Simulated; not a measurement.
# 1T-HfS₂ 3 layers from above and from the side

1T-HfS₂ 3 layers; a = 3.613 Å in the plane. This is the relaxed structure, by PBE with D3(BJ) dispersion.

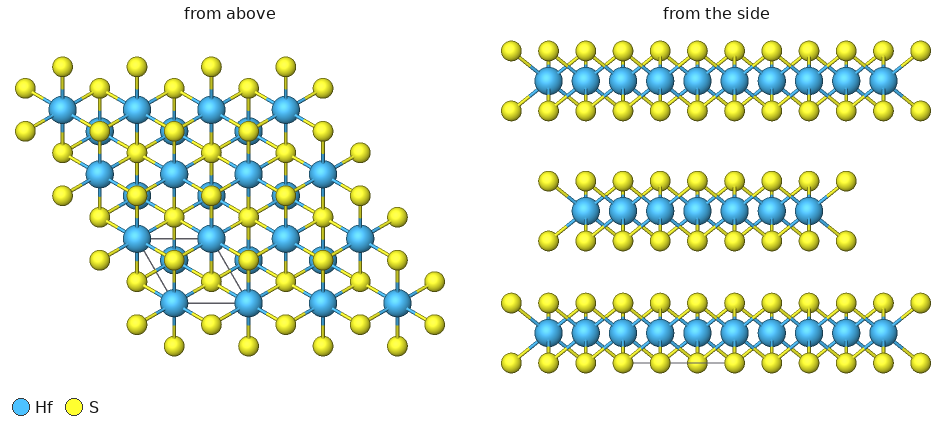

Three layers lie on one another. The gap between them, from the highest nuclei of one to the lowest of the next, measures 3.01 or 3.41 Å, and no bonds cross it. The closest atoms on its two sides are 3.66 Å apart. Around each Hf lie six S, at the corners of a regular octahedron, 2.54 Å away. Seen from above, the upper and lower neighbours of Hf show at different places, turned by about 60°, which tells the octahedron from a prism.

The run (cell relaxation, PBE-D3(BJ), HfS2, 9 atoms, k-mesh 12×12×1, cutoff 420 eV) took 4.5 min on 4 threads of Arm Neoverse V1, shared host.
